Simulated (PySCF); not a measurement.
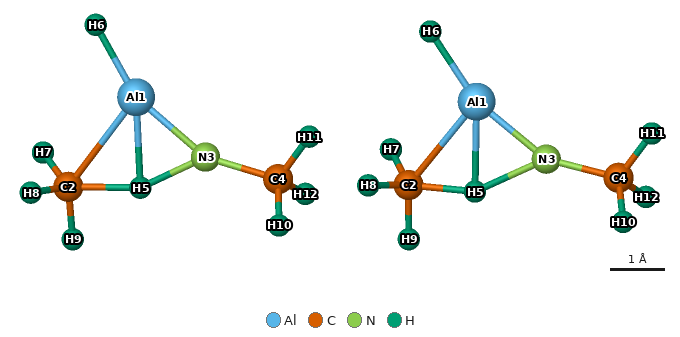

Two geometries of C₂H₈AlN (coarse preliminary run), drawn at one scale. One is the start of a relaxation, the other its converged end. A ball-and-stick model, seen at a tilt.

These are results of RKS PBE0-D4/def2-SVP, partitioned rational-function steps on a Bofill-updated Hessian in PySCF, not measurements. 

### Which one is relaxed?

The right one is the relaxed one. The reaction that was planned forms C2–H5 and breaks Al1–C2, N3–H5 (atoms numbered from 1 in input order). After 6 geometry steps the energy has fallen by 3.13 kJ/mol. The largest moves after the best rigid fit, 0.17 Å, are those of H6 and H7. Largest moves by element: H 0.17 Å, Al 0.09 Å, N 0.04 Å, C 0.03 Å. Among the contacts that change: N3–H5 1.439 → 1.565 Å, C2–H5 1.391 → 1.285 Å, Al1–C2 2.252 → 2.183 Å, N3–C4 1.444 → 1.418 Å. Bond angles that change, for instance: H5–Al1–H6 152.4° → 144.6°, C2–Al1–H6 114.2° → 108.6°, H5–C2–H7 126.6° → 121.4°. The run took 2.6 min on 4 threads of Intel Xeon @ 2.50GHz, with other jobs on the host.
